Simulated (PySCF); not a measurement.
# B3H5O: NMR shifts and spin-spin couplings at several levels of theory, part 2 of 2

PySCF 2.14.0. Atoms count from 0. The steps go on from the part before.

### 9 NMR shieldings: PBE0/aug-cc-pVDZ

Job settings and geometry (Å):

```
{"job": {"kind": "nmr", "xc": "PBE0", "basis": "aug-cc-pVDZ", "pop": true}, "charge": 0, "multiplicity": 1}
B      2.233096    -0.193517     0.093982
B      0.925346     0.867419     0.140622
O     -0.359292     0.484325     0.145430
B     -1.626135     0.074115     0.161612
H      2.739969    -0.538620    -0.951013
H      2.766740    -0.591239     1.106569
H      1.138939     2.069080     0.171653
H     -2.202058    -0.073957    -0.892639
H     -2.153612    -0.133112     1.230999
```

With the program's defaults for keys left out, this is: GIAO PBE0/aug-cc-pVDZ NMR shielding, non-relativistic, gas phase.

Log:

```text
coarse grid: 7448 points
cycle   1  E = -152.5348160205  dE =  1.700e-01  |g| = 5.276e-01  |ddm| = 7.553e+00
cycle   2  E = -152.4098342696  dE =  1.250e-01  |g| = 9.656e-01  |ddm| = 2.008e+00
cycle   3  E = -152.5888113667  dE = -1.790e-01  |g| = 4.122e-02  |ddm| = 1.052e+00
cycle   4  E = -152.5892224401  dE = -4.111e-04  |g| = 9.938e-03  |ddm| = 1.486e-01
cycle   5  E = -152.5892578805  dE = -3.544e-05  |g| = 1.881e-03  |ddm| = 5.073e-02
cycle   6  E = -152.5892590750  dE = -1.195e-06  |g| = 5.189e-04  |ddm| = 7.042e-03
final grid: 71696 points
cycle   7  E = -152.6003366891  dE = -1.921e-05  |g| = 5.566e-03  |ddm| = 9.523e-02
cycle   8  E = -152.6003301839  dE =  6.505e-06  |g| = 8.488e-03  |ddm| = 2.395e-02
cycle   9  E = -152.6003437140  dE = -1.353e-05  |g| = 9.296e-04  |ddm| = 1.125e-02
cycle  10  E = -152.6003439669  dE = -2.529e-07  |g| = 8.968e-05  |ddm| = 2.654e-03
cycle  11  E = -152.6003439687  dE = -1.863e-09  |g| = 3.387e-05  |ddm| = 2.630e-04
cycle  12  E = -152.6003439691  dE = -3.294e-10  |g| = 6.633e-06  |ddm| = 9.260e-05
converged SCF energy = -152.6003439691

GIAO shielding tensors (ppm)
atom      isotropic    diamagn.    paramagn.     s11        s22        s33       span
  0 B       13.720     226.150    -212.431    -82.107    -23.178    146.444    228.551
  1 B       56.153     218.778    -162.625    -12.762     66.902    114.317    127.079
  2 O       15.434     358.915    -343.481   -168.870     95.398    119.773    288.643
  3 B       70.267     230.657    -160.390     27.663     68.891    114.248     86.585
  4 H       21.888      29.831      -7.943     11.338     25.334     28.993     17.656
  5 H       21.892      29.344      -7.452     11.345     25.330     29.001     17.656
  6 H       24.548      27.295      -2.747     21.967     24.936     26.740      4.772
  7 H       25.661      30.404      -4.743     25.371     25.424     26.188      0.817
  8 H       25.668      29.951      -4.283     25.363     25.448     26.195      0.832
```

Run time: 7.9 s. Hardware: 1 thread of Arm Neoverse V1, shared host; peak memory 0.6 GiB.

This run: δ B0 96.5, B1 54.0, B3 39.9, O2 320.5, H4 9.50, H6 6.85 ppm (means over like atoms).

### 10 NMR shieldings: PBE0/IGLO-III

The job, as its differences from that of step 9:

```diff
@@ -1,2 +1,2 @@
-{"job": {"kind": "nmr", "xc": "PBE0", "basis": "aug-cc-pVDZ", "pop": true}, "charge": 0, "multiplicity": 1}
+{"job": {"kind": "nmr", "xc": "PBE0", "basis": "IGLO-III", "pop": true}, "charge": 0, "multiplicity": 1}
 B      2.233096    -0.193517     0.093982
```

With the program's defaults for keys left out, this is: GIAO PBE0/IGLO-III NMR shielding, non-relativistic, gas phase.

Log:

```text
coarse grid: 7448 points
cycle   1  E = -152.5875008452  dE =  1.485e-01  |g| = 5.774e-01  |ddm| = 1.770e+00
cycle   2  E = -152.4481104773  dE =  1.394e-01  |g| = 1.047e+00  |ddm| = 5.655e-01
cycle   3  E = -152.6466977042  dE = -1.986e-01  |g| = 5.373e-02  |ddm| = 3.555e-01
cycle   4  E = -152.6473234378  dE = -6.257e-04  |g| = 1.300e-02  |ddm| = 3.529e-02
cycle   5  E = -152.6473772215  dE = -5.378e-05  |g| = 2.363e-03  |ddm| = 1.044e-02
cycle   6  E = -152.6473789248  dE = -1.703e-06  |g| = 6.552e-04  |ddm| = 1.987e-03
final grid: 71696 points
cycle   7  E = -152.6512775510  dE = -5.147e-05  |g| = 5.589e-03  |ddm| = 4.217e-02
cycle   8  E = -152.6512720743  dE =  5.477e-06  |g| = 8.197e-03  |ddm| = 5.351e-03
cycle   9  E = -152.6512834755  dE = -1.140e-05  |g| = 1.031e-03  |ddm| = 2.687e-03
cycle  10  E = -152.6512837296  dE = -2.542e-07  |g| = 1.251e-04  |ddm| = 6.338e-04
cycle  11  E = -152.6512837335  dE = -3.848e-09  |g| = 5.425e-05  |ddm| = 9.562e-05
cycle  12  E = -152.6512837343  dE = -8.109e-10  |g| = 7.753e-06  |ddm| = 3.089e-05
converged SCF energy = -152.6512837343

GIAO shielding tensors (ppm)
atom      isotropic    diamagn.    paramagn.     s11        s22        s33       span
  0 B       -5.760     193.839    -199.599   -109.305    -46.045    138.070    247.375
  1 B       40.956     190.919    -149.962    -34.234     53.734    103.369    137.603
  2 O      -14.487     395.106    -409.593   -207.638     69.834     94.342    301.980
  3 B       56.587     193.599    -137.013     10.093     55.426    104.241     94.148
  4 H       22.077      28.887      -6.810     11.480     25.779     28.973     17.493
  5 H       22.081      28.806      -6.725     11.487     25.776     28.979     17.492
  6 H       24.709      28.329      -3.620     22.205     25.089     26.832      4.626
  7 H       25.819      29.527      -3.707     25.464     25.666     26.327      0.863
  8 H       25.827      29.340      -3.513     25.453     25.692     26.337      0.884
```

Wall time 12 s (1 thread of Arm Neoverse V1, shared host); peak memory 0.84 GiB.

Key values: δ B0 105.7, B1 59.0, B3 43.4, O2 341.7, H4 9.29, H6 6.67 ppm (means over like atoms).

### 11 NMR shieldings: PBE0/pcSseg-0

The job, as its differences from that of step 10:

```diff
@@ -1,2 +1,2 @@
-{"job": {"kind": "nmr", "xc": "PBE0", "basis": "IGLO-III", "pop": true}, "charge": 0, "multiplicity": 1}
+{"job": {"kind": "nmr", "xc": "PBE0", "basis": "pcSseg-0", "pop": true}, "charge": 0, "multiplicity": 1}
 B      2.233096    -0.193517     0.093982
```

With the program's defaults for keys left out, this is: GIAO PBE0/pcSseg-0 NMR shielding, non-relativistic, gas phase.

Log:

```text
coarse grid: 7448 points
cycle   1  E = -152.2417926883  dE =  1.088e-01  |g| = 4.507e-01  |ddm| = 2.667e+00
cycle   2  E = -152.1636399485  dE =  7.815e-02  |g| = 7.958e-01  |ddm| = 8.373e-01
cycle   3  E = -152.2803990005  dE = -1.168e-01  |g| = 3.010e-02  |ddm| = 5.657e-01
cycle   4  E = -152.2806106992  dE = -2.117e-04  |g| = 6.449e-03  |ddm| = 3.868e-02
cycle   5  E = -152.2806249627  dE = -1.426e-05  |g| = 1.343e-03  |ddm| = 1.013e-02
cycle   6  E = -152.2806256109  dE = -6.482e-07  |g| = 2.177e-04  |ddm| = 2.196e-03
final grid: 71696 points
cycle   7  E = -152.2591718899  dE = -9.078e-06  |g| = 1.948e-03  |ddm| = 1.100e-02
cycle   8  E = -152.2591723890  dE = -4.992e-07  |g| = 1.898e-03  |ddm| = 4.983e-03
cycle   9  E = -152.2591732107  dE = -8.217e-07  |g| = 5.711e-04  |ddm| = 1.825e-03
cycle  10  E = -152.2591732769  dE = -6.612e-08  |g| = 6.159e-05  |ddm| = 5.669e-04
cycle  11  E = -152.2591732775  dE = -6.594e-10  |g| = 2.129e-05  |ddm| = 7.629e-05
converged SCF energy = -152.2591732775

GIAO shielding tensors (ppm)
atom      isotropic    diamagn.    paramagn.     s11        s22        s33       span
  0 B       -7.256     198.907    -206.163   -117.304    -46.775    142.311    259.615
  1 B       43.847     191.404    -147.557    -39.069     61.722    108.888    147.956
  2 O      -17.134     407.871    -425.006   -230.078     76.080    102.595    332.673
  3 B       60.634     193.825    -133.191      6.512     64.532    110.859    104.347
  4 H       22.478      28.874      -6.395     11.792     25.510     30.134     18.342
  5 H       22.482      28.782      -6.300     11.801     25.504     30.140     18.339
  6 H       25.106      28.124      -3.018     22.952     25.066     27.300      4.348
  7 H       26.229      29.269      -3.041     25.972     26.266     26.448      0.476
  8 H       26.234      29.131      -2.896     25.986     26.262     26.455      0.470
```

It took 2.3 s on 1 thread of Arm Neoverse V1, shared host; peak memory 0.46 GiB.

Key values: δ B0 112.1, B1 61.0, B3 44.3, O2 355.0, H4 10.35, H6 7.73 ppm (means over like atoms).

### 12 Spin-spin couplings: HF/pcJ-1

The job, as its differences from that of step 11:

```diff
@@ -1,2 +1,2 @@
-{"job": {"kind": "nmr", "xc": "PBE0", "basis": "pcSseg-0", "pop": true}, "charge": 0, "multiplicity": 1}
+{"job": {"kind": "j", "xc": "HF", "basis": "pcJ-1"}, "charge": 0, "multiplicity": 1}
 B      2.233096    -0.193517     0.093982
```

With the program's defaults for keys left out, this is: HF/pcJ-1 indirect spin-spin coupling, non-relativistic, gas phase.

Log:

```text
final grid: 71696 points
cycle   1  E = -151.7765783540  dE =  3.114e-01  |g| = 5.015e-01  |ddm| = 2.170e+00
cycle   2  E = -151.8372150706  dE = -6.064e-02  |g| = 2.813e-01  |ddm| = 4.625e-01
cycle   3  E = -151.8510931226  dE = -1.388e-02  |g| = 6.716e-02  |ddm| = 1.815e-01
cycle   4  E = -151.8524825283  dE = -1.389e-03  |g| = 7.011e-03  |ddm| = 7.627e-02
cycle   5  E = -151.8525143955  dE = -3.187e-05  |g| = 1.867e-03  |ddm| = 1.356e-02
cycle   6  E = -151.8525185703  dE = -4.175e-06  |g| = 7.906e-04  |ddm| = 3.639e-03
cycle   7  E = -151.8525195918  dE = -1.021e-06  |g| = 3.004e-04  |ddm| = 1.633e-03
cycle   8  E = -151.8525197653  dE = -1.736e-07  |g| = 7.065e-05  |ddm| = 8.671e-04
cycle   9  E = -151.8525197712  dE = -5.889e-09  |g| = 1.515e-05  |ddm| = 1.754e-04
cycle  10  E = -151.8525197714  dE = -1.847e-10  |g| = 3.971e-06  |ddm| = 3.646e-05
converged SCF energy = -151.8525197714

Indirect spin-spin couplings (Hz)
  i      j    bonds     total        FC       PSO       DSO        SD
  0 B    1 B    1    100.780   100.483    -0.641     0.166     0.772
  0 B    2 O    2     -2.156    -2.603     0.494     0.018    -0.065
  0 B    3 B    3      0.778     0.725     0.169    -0.121     0.006
  0 B    4 H    1    139.878   141.345    -1.777     0.156     0.154
  0 B    5 H    1    139.629   141.096    -1.777     0.157     0.153
  0 B    6 H    2     15.922    15.806     0.266    -0.255     0.104
  0 B    7 H    4     -1.043    -1.021     0.218    -0.230    -0.010
  0 B    8 H    4     -1.049    -1.027     0.215    -0.228    -0.010
  1 B    2 O    1    -36.610   -42.112     5.647    -0.096    -0.050
  1 B    3 B    2      5.888     6.024     0.162    -0.398     0.099
  1 B    4 H    2      0.749     0.593     0.198    -0.156     0.114
  1 B    5 H    2      0.719     0.563     0.196    -0.154     0.114
  1 B    6 H    1    142.446   142.834    -1.199     0.712     0.099
  1 B    7 H    3      1.455     1.534     0.513    -0.605     0.013
  1 B    8 H    3      1.370     1.449     0.508    -0.599     0.012
  2 O    3 B    1    -40.315   -45.608     5.613    -0.082    -0.238
  2 O    4 H    3     -1.080    -1.152    -0.012     0.089    -0.005
  2 O    5 H    3     -1.113    -1.185    -0.013     0.090    -0.005
  2 O    6 H    2     -1.556    -2.329     0.702     0.122    -0.050
  2 O    7 H    2     -3.748    -4.453     0.640     0.152    -0.086
  2 O    8 H    2     -3.549    -4.253     0.638     0.151    -0.085
  3 B    4 H    4     -0.354    -0.332     0.270    -0.294     0.001
  3 B    5 H    4     -0.336    -0.313     0.268    -0.292     0.001
  3 B    6 H    3      1.748     1.798     0.555    -0.624     0.019
  3 B    7 H    1    170.571   170.700    -0.959     0.582     0.249
  3 B    8 H    1    170.172   170.301    -0.959     0.583     0.248
  4 H    5 H    2    -20.408   -20.228     1.646    -2.008     0.182
  4 H    6 H    3     -1.829    -1.832     0.924    -0.944     0.022
  4 H    7 H    5      0.440     0.505     0.371    -0.436    -0.000
  4 H    8 H    5      0.227     0.313     0.696    -0.782     0.000
  5 H    6 H    3     -1.850    -1.853     0.920    -0.940     0.023
  5 H    7 H    5      0.215     0.300     0.698    -0.784     0.000
  5 H    8 H    5      0.438     0.502     0.362    -0.426    -0.000
  6 H    7 H    4     -2.358    -2.218     0.987    -1.134     0.007
  6 H    8 H    4     -2.358    -2.219     0.981    -1.127     0.007
  7 H    8 H    2     22.363    22.301     2.028    -2.085     0.118
```

Run time: 8.9 s. Hardware: 1 thread of Arm Neoverse V1, shared host; peak memory 0.77 GiB.

Couplings of 1 Hz or more, nine at most for each number of bonds, with means over like pairs (isotopes 11B, 1H, 17O):

| pair | bonds | J (Hz) | Fermi contact (Hz) | dihedral (°) |
| --- | --- | --- | --- | --- |
| B3–H7 | 1 | 170.4 | 170.5 | – |
| B1–H6 | 1 | 142.4 | 142.8 | – |
| B0–H4 | 1 | 139.8 | 141.2 | – |
| B0–B1 | 1 | 100.8 | 100.5 | – |
| O2–B3 | 1 | -40.3 | -45.6 | – |
| B1–O2 | 1 | -36.6 | -42.1 | – |
| H7–H8 | 2 | 22.4 | 22.3 | – |
| H4–H5 | 2 | -20.4 | -20.2 | – |
| B0–H6 | 2 | 15.9 | 15.8 | – |
| B1–B3 | 2 | 5.9 | 6.0 | – |
| O2–H7 | 2 | -3.6 | -4.4 | – |
| B0–O2 | 2 | -2.2 | -2.6 | – |
| O2–H6 | 2 | -1.6 | -2.3 | – |
| H4–H6 | 3 | -1.8 | -1.8 | -88 |
| B3–H6 | 3 | 1.7 | 1.8 | – |
| B1–H7 | 3 | 1.4 | 1.5 | – |
| O2–H4 | 3 | -1.1 | -1.2 | 92 |
| H6–H7 | 4 | -2.4 | -2.2 | – |
| B0–H7 | 4 | -1.0 | -1.0 | – |

Quadrupole couplings from the field gradients of the same density:

| atom | isotope | eQq/h (MHz) | η |
| --- | --- | --- | --- |
| B0 | 11B | 5.772 | 0.19 |
| O2 | 17O | -5.717 | 0.11 |
| B1 | 11B | 4.267 | 0.55 |
| B3 | 11B | 4.119 | 0.44 |

Joined with the shifts from before (PBE0/6-31G*, unscaled), the couplings predict the line list below for 300 MHz. Couplings to quadrupolar nuclei are left out.

1H NMR δ 9.40 (br, 2H), 6.81 (br, 1H), 5.69 (br, 2H).

### 13 Run by run: NMR shifts

Shifts (ppm), means over like atoms, with basis size and wall time:

| run | H4 | H6 | H7 | B0 | B1 | B3 | O2 | functions | time |
| --- | --- | --- | --- | --- | --- | --- | --- | --- | --- |
| PBE0/6-31G* | 9.40 | 6.81 | 5.69 | 93.8 | 53.7 | 39.8 | 296.9 | 66 | 3.4 s |
| PBE0/6-311+G(2d,p) | 9.35 | 6.71 | 5.60 | 99.3 | 55.3 | 40.3 | 331.4 | 138 | 7.9 s |
| PBE0/def2-SVP | 9.47 | 6.68 | 5.48 | 97.3 | 57.0 | 42.0 | 323.3 | 81 | 3.9 s |
| PBE0/def2-TZVP | 9.34 | 6.73 | 5.61 | 101.2 | 56.5 | 41.1 | 339.7 | 154 | 9.1 s |
| PBE0/cc-pVDZ | 9.51 | 6.75 | 5.62 | 98.0 | 56.7 | 42.0 | 327.8 | 81 | 4 s |
| PBE0/cc-pVTZ | 9.26 | 6.60 | 5.48 | 100.1 | 55.6 | 40.6 | 337.7 | 190 | 12 s |
| PBE0/aug-cc-pVDZ | 9.50 | 6.85 | 5.73 | 96.5 | 54.0 | 39.9 | 320.5 | 137 | 7.9 s |
| PBE0/IGLO-III | 9.29 | 6.67 | 5.55 | 105.7 | 59.0 | 43.4 | 341.7 | 190 | 12 s |
| PBE0/pcSseg-0 | 10.35 | 7.73 | 6.60 | 112.1 | 61.0 | 44.3 | 355.0 | 46 | 2.3 s |

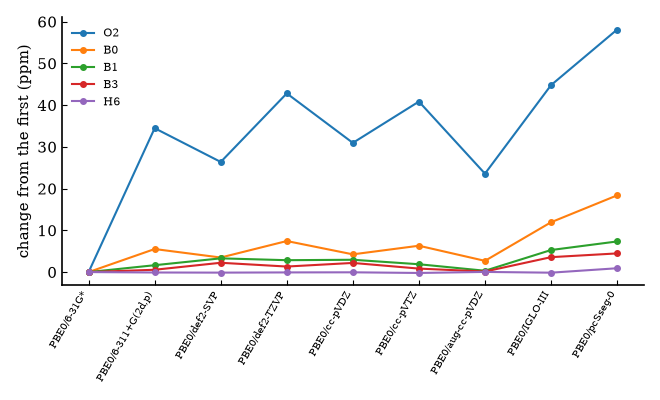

How five of the tabulated atoms move from run to run.

### 14 Outcome

This closing draws on all 2 parts.

```
                                                            quantity                    value
                                                         point group                       Cs
                                rotational constants (main isotopes)    30.55, 4.11, 3.87 GHz
1H shifts against TMS (PBE0/6-31G*, means over atoms taken as alike)     9.40, 6.81, 5.69 ppm
                           11B shifts against BF3·OEt2 (PBE0/6-31G*)     93.8, 53.7, 39.8 ppm
                                17O shifts against H2O (PBE0/6-31G*)                296.9 ppm
                            largest coupling of the table (HF/pcJ-1)  1J(B,H) B3–H7, 170.4 Hz
                                            range of the shift of O2       296.9 to 355.0 ppm
```

Single values in the summary come from the first run of each kind that ended normally (PBE0/6-31G*; HF/pcJ-1), which need not be the best level. Relaxing lowered the energy by 0.348 eV in 5 steps; the close pair that moved most is O2–B3, from 1.241 to 1.332 Å. At PBE0/6-31G*: The widest tensor belongs to O2: span 275 ppm, with a paramagnetic part of -356 ppm. Of the pairs tabulated at HF/pcJ-1, B3–H7 (mean over like pairs) couples most strongly (170.4 Hz; Fermi contact 170.5 Hz). Couplings across rotatable bonds belong to this one conformer; where others are populated, the observed values are averages. Across the 9 runs the shift of O2 moves most, between 296.9 (PBE0/6-31G*) and 355.0 ppm (PBE0/pcSseg-0).
